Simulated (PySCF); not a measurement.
C₈H₁₀ClF, SMILES C#C/C(CCF)=C(\C)CCl, geometry in Å:

```xyz
20

C      0.8312     2.9671    -0.3729
C      0.5076     1.8239    -0.1181
C      0.2003     0.4662     0.1997
C      1.3353    -0.3284     0.8063
C      2.2494    -0.9560    -0.2253
F      1.5643    -1.8860    -0.9764
C     -1.0260    -0.0539    -0.0547
C     -2.1692     0.7510    -0.5786
C     -1.3252    -1.4908     0.2320
Cl    -2.0198    -1.6809     1.8887
H      1.1052     3.9807    -0.5999
H      1.9463     0.3456     1.4269
H      0.9442    -1.1032     1.4826
H      3.0945    -1.4666     0.2666
H      2.6487    -0.1894    -0.9104
H     -3.0278     0.6560     0.1072
H     -2.4989     0.3693    -1.5595
H     -1.9156     1.8130    -0.6842
H     -0.4383    -2.1283     0.1717
H     -2.0824    -1.8790    -0.4620
```

Simulated rotational absorption lines between 6 and 18 GHz at 2 K: rigid rotor with the equilibrium constants and dipole of one optimised conformer (PBE0-D3(BJ)/def2-SVP, PySCF 2.14.0), commonest isotopes; no centrifugal distortion, hyperfine structure, internal rotation or nuclear-spin weights; lines within 1 MHz of each other are summed.

What are the rotational constants, and what kind of rotor is it?

Answer. Rotational constants A, B, C = 1.225, 0.8239, 0.5932 GHz; Ray's κ = −0.27, an asymmetric top on the prolate side.

Which dipole components drive the lines?

Answer.
|μa|, |μb|, |μc| = 1.74, 0.15, 0.01 D; a-type lines carry 100 % of the intensity in this range.

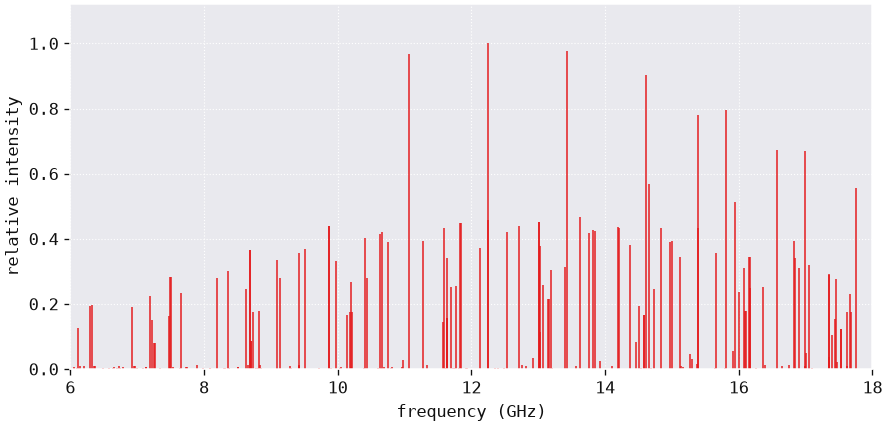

Caveats: coarse grid, loose stop and no frequency check, small forces are noise and the end may be a saddle.

Timing: the PBE0-D3(BJ)/def2-SVP geometry optimisation behind this (20 atoms in its input) took 8.9 min on one thread of Intel Xeon at 2.5 GHz, with a peak memory of 0.9 GiB. The host was shared, so the time is rough.
